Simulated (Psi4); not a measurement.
**SnO (tin(ii) oxide) at B3LYP/def2-TZVPPD (core potential, sweep point 5)**

What is the vertical ionisation energy of SnO (tin(ii) oxide) at B3LYP/def2-TZVPPD (core potential, sweep point 5)? Input form: a Python script.

Program for the calculation: Psi4 1.11.

## (1) Starting point

SnO has 2 atoms, charge 0, and is taken as a singlet. As SMILES, `[O]=[Sn]`. Geometry: a GFN2-xTB relaxation, a rough one for these elements and not checked as a minimum.

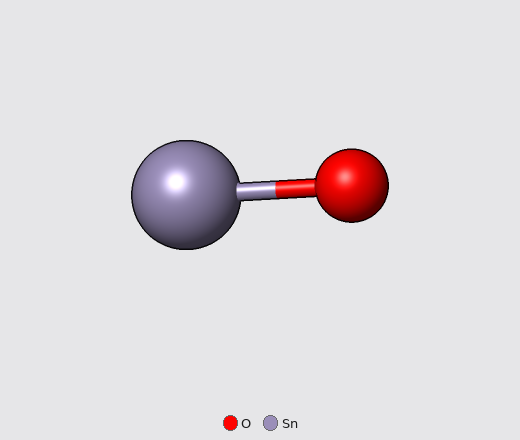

Viewed from a chosen angle; oxygen red, tin purple.

## (2) The energy at B3LYP/def2-TZVPPD (core potential, sweep point 5)

File osn.py:

```python
import psi4

psi4.set_memory(1600000000)
psi4.set_num_threads(1)
psi4.core.set_output_file('psi4.out', False)

mol = psi4.geometry("""
0 1
O      0.000000     0.000000     0.000000
Sn     0.000000     0.000000     1.803580
units angstrom
symmetry c1
""")

psi4.set_options(dict(basis='def2-TZVPPD', puream=True, scf_type='pk', dft_radial_points=99, dft_spherical_points=590))

E, wfn = psi4.energy("B3LYP", return_wfn=True)
print(f'total energy {E:.8f} hartree = {E * 27.211386:.5f} eV')
for k, v in sorted(psi4.core.scalar_variables().items()):
    print(f'{k:45s} {v:18.10f}')
```

Command:

```sh
$ python osn.py
```

psi4.out:

```text
=> Loading Basis Set <=

    Name: DEF2-TZVPPD
    Role: ORBITAL
    Keyword: BASIS

    !!!  WARNING: ECP capability is in beta. Please check occupations closely.  !!!

         ---------------------------------------------------------
                                   SCF
                              RKS Reference
                        1 Threads,   1525 MiB Core
         ---------------------------------------------------------

  ==> Geometry <==

    Molecular point group: c1
    Full point group: C_inf_v

    Geometry (in Angstrom), charge = 0, multiplicity = 1:

       Center              X                  Y                   Z               Mass
    ------------   -----------------  -----------------  -----------------  -----------------
         O            0.000000000000     0.000000000000    -1.591300969321    15.994914619570
         SN           0.000000000000     0.000000000000     0.212279030679   119.902201630000

  Running in c1 symmetry.

  Rotational constants: A = ************  B =      0.36722  C =      0.36722 [cm^-1]
  Rotational constants: A = ************  B =  11008.99147  C =  11008.99147 [MHz]
  Nuclear repulsion =   51.639067342685109

  Charge       = 0
  Multiplicity = 1
  Electrons    = 30
  Nalpha       = 15
  Nbeta        = 15

  ==> Algorithm <==

  SCF Algorithm Type is PK.
  DIIS enabled.
  MOM disabled.
  Fractional occupation disabled.
  Guess Type is SAD.
  Energy threshold   = 1.00e-06
  Density threshold  = 1.00e-06
  Integral threshold = 1.00e-12

  ==> Primary Basis <==

  Basis Set: DEF2-TZVPPD
    Blend: DEF2-TZVPPD
    Number of shells: 32
    Number of basis functions: 96
    Number of Cartesian functions: 112
    Spherical Harmonics?: true
    Max angular momentum: 3

  Core potential: DEF2-TZVPPD
    Number of shells: 4
    Number of ECP primitives: 18
    Number of ECP core electrons: 28
    Max angular momentum: 3

  ==> DFT Potential <==

   => LibXC <=

    Version 7.1.2

   => Composite Functional: B3LYP <=

    B3LYP Hyb-GGA Exchange-Correlation Functional

    Deriv               =              1
    GGA                 =           TRUE
    Meta                =          FALSE

    Exchange Hybrid     =           TRUE
    MP2 Hybrid          =          FALSE

   => Exchange Functionals <=

    0.0800   Slater exchange
    0.7200         Becke 88

   => Exact (HF) Exchange <=

    0.2000               HF

   => Correlation Functionals <=

    0.1900   Vosko, Wilk & Nusair (VWN5_RPA)
    0.8100   Lee, Yang & Parr

   => LibXC Density Thresholds  <==

    XC_HYB_GGA_XC_B3LYP:  1.00E-15

   => Molecular Quadrature <=

    Radial Scheme          =       TREUTLER
    Pruning Scheme         =           NONE
    Nuclear Scheme         =       TREUTLER

    Blocking Scheme        =         OCTREE
    BS radius alpha        =              1
    Pruning alpha          =              1
    Radial Points          =             99
    Spherical Points       =            590
    Total Points           =         112541
    Total Blocks           =            954
    Max Points             =            256
    Max Functions          =             95
    Weights Tolerance      =       1.00E-15

  ==> Integral Setup <==

  Using in-core PK algorithm.
   Calculation information:
      Number of atoms:                   2
      Number of AO shells:              32
      Number of primitives:             54
      Number of atomic orbitals:       112
      Number of basis functions:        96

      Integral cutoff                 1.00e-12
      Number of threads:                 1

  Performing in-core PK
  Using 21682992 doubles for integral storage.
  We computed 136407 shell quartets total.
  Whereas there are 139656 unique shell quartets.

  ==> DiskJK: Disk-Based J/K Matrices <==

    J tasked:                  Yes
    K tasked:                  Yes
    wK tasked:                  No
    Memory [MiB]:              869
    Schwarz Cutoff:          1E-12

  Cached 100.0% of DFT collocation blocks in 0.269 [GiB].

  Minimum eigenvalue in the overlap matrix is 9.8171803693E-04.
  Reciprocal condition number of the overlap matrix is 1.8958793516E-04.
    Using symmetric orthogonalization.

  ==> Pre-Iterations <==

  SCF Guess: Superposition of Atomic Densities via on-the-fly atomic UHF (no occupation information).

   -------------------------
    Irrep   Nso     Nmo
   -------------------------
     A         96      96
   -------------------------
    Total      96      96
   -------------------------

  ==> Iterations <==

                        Total Energy        Delta E     RMS |[F,P]|

   @RKS iter SAD:  -288.16575672833176   -2.88166e+02   0.00000e+00
   @RKS iter   1:  -289.08135941855994   -9.15603e-01   1.20065e-02 DIIS/ADIIS
   @RKS iter   2:  -282.01758973867180    7.06377e+00   2.82281e-02 DIIS/ADIIS
   @RKS iter   3:  -289.51887185478614   -7.50128e+00   4.93720e-03 DIIS/ADIIS
   @RKS iter   4:  -289.59828298297941   -7.94111e-02   3.10435e-03 DIIS/ADIIS
   @RKS iter   5:  -289.62836102507930   -3.00780e-02   5.55863e-04 DIIS/ADIIS
   @RKS iter   6:  -289.62696483226625    1.39619e-03   7.79692e-04 DIIS/ADIIS
   @RKS iter   7:  -289.62891226610003   -1.94743e-03   3.56530e-04 DIIS/ADIIS
   @RKS iter   8:  -289.62938291845614   -4.70652e-04   5.83775e-05 DIIS
   @RKS iter   9:  -289.62939670639469   -1.37879e-05   3.53735e-06 DIIS
   @RKS iter  10:  -289.62939675424616   -4.78515e-08   7.40738e-07 DIIS
  Energy and wave function converged.

  ==> Post-Iterations <==

   Electrons on quadrature grid:
      Ntotal   =   29.9999998473 ; deviation = -1.527e-07

    Orbital Energies [Eh]
    ---------------------

    Doubly Occupied:

       1A    -19.094568     2A     -5.111925     3A     -3.456126
       4A     -3.456126     5A     -3.443178     6A     -1.054745
       7A     -1.039964     8A     -1.039964     9A     -1.029493
      10A     -1.029493    11A     -0.855291    12A     -0.432536
      13A     -0.286045    14A     -0.286045    15A     -0.276666

    Virtual:

      16A     -0.093736    17A     -0.093736    18A     -0.005039
      19A      0.010587    20A      0.060135    21A      0.060135
      22A      0.076749    23A      0.076749    24A      0.078818
      25A      0.099680    26A      0.099680    27A      0.123802
      28A      0.170568    29A      0.170568    30A      0.185637
      31A      0.252670    32A      0.263336    33A      0.263336
      34A      0.298557    35A      0.298557    36A      0.344800
      37A      0.372420    38A      0.406481    39A      0.406481
      40A      0.526485    41A      0.526485    42A      0.549799
      43A      0.681782    44A      0.681782    45A      0.711377
      46A      0.711377    47A      0.716256    48A      0.716256
      49A      0.787789    50A      0.808093    51A      0.808093
      52A      0.872092    53A      0.969509    54A      1.008311
      55A      1.008311    56A      1.129696    57A      1.162851
      58A      1.162851    59A      1.164865    60A      1.164865
      61A      1.361576    62A      1.750149    63A      1.750149
      64A      1.960044    65A      1.960044    66A      2.198456
      67A      2.228430    68A      2.228430    69A      2.283042
      70A      2.283042    71A      2.392884    72A      2.392884
      73A      2.422637    74A      2.783488    75A      2.783488
      76A      3.052722    77A      3.356067    78A      3.600882
      79A      5.174614    80A      5.174614    81A      5.190917
      82A      5.190917    83A      5.287455    84A      5.287455
      85A      5.435493    86A      6.400783    87A      6.400794
      88A      6.526332    89A      6.526332    90A      6.930646
      91A     36.199727    92A     36.727875    93A     36.727875
      94A     37.211644    95A     43.497996    96A    112.833164

    Final Occupation by Irrep:
              A
    DOCC [    15 ]
    NA   [    15 ]
    NB   [    15 ]

  @RKS Final Energy:  -289.62939675424616

   => Energetics <=

    Nuclear Repulsion Energy =             51.6390673426851095
    One-Electron Energy =                -583.4169219126561075
    Two-Electron Energy =                 263.7882935734920125
    DFT Exchange-Correlation Energy =     -21.6398357577672051
    Empirical Dispersion Energy =           0.0000000000000000
    VV10 Nonlocal Energy =                  0.0000000000000000
    Total Energy =                       -289.6293967542461587

Computation Completed

Properties will be evaluated at   0.000000,   0.000000,   0.000000 [a0]

Properties computed using the SCF density matrix

 Multipole Moments:

 ------------------------------------------------------------------------------------
     Multipole            Electronic (a.u.)      Nuclear  (a.u.)        Total (a.u.)
 ------------------------------------------------------------------------------------

 L = 1.  Multiply by 2.5417464519 to convert [e a0] to [Debye]
 Dipole X            :         -0.0000210            0.0000000           -0.0000210
 Dipole Y            :          0.0000063            0.0000000            0.0000063
 Dipole Z            :         16.9177264          -15.2317011            1.6860253
 Magnitude           :                                                    1.6860253

 ------------------------------------------------------------------------------------

	total time  =          7 seconds =       0.12 minutes
```

On the terminal:

```text
total energy -289.62939675 hartree = -7881.21731 eV
CURRENT ENERGY                                   -289.6293967542
CURRENT REFERENCE ENERGY                         -289.6293967542
DD SOLVATION ENERGY                                 0.0000000000
DFT FUNCTIONAL TOTAL ENERGY                      -289.6293967542
DFT TOTAL ENERGY                                 -289.6293967542
DFT VV10 ENERGY                                     0.0000000000
DFT XC ENERGY                                     -21.6398357578
GRID ELECTRONS ALPHA                               14.9999999236
GRID ELECTRONS BETA                                14.9999999236
GRID ELECTRONS TOTAL                               29.9999998473
NUCLEAR REPULSION ENERGY                           51.6390673427
ONE-ELECTRON ENERGY                              -583.4169219127
PCM POLARIZATION ENERGY                             0.0000000000
PE ENERGY                                           0.0000000000
SCF ITERATION ENERGY                             -289.6293967542
SCF ITERATIONS                                     10.0000000000
SCF TOTAL ENERGY                                 -289.6293967542
TWO-ELECTRON ENERGY                               263.7882935735
XC GRID RADIAL POINTS                              99.0000000000
XC GRID SPHERICAL POINTS                          590.0000000000
XC GRID TOTAL POINTS                           112541.0000000000
```

Wall time 8.4 s (1 thread of Intel Xeon Platinum 8259CL at 2.50GHz (Skylake/Cascade Lake), shared host); peak memory 0.64 GiB.

(Part 1 of 2 ends here.)
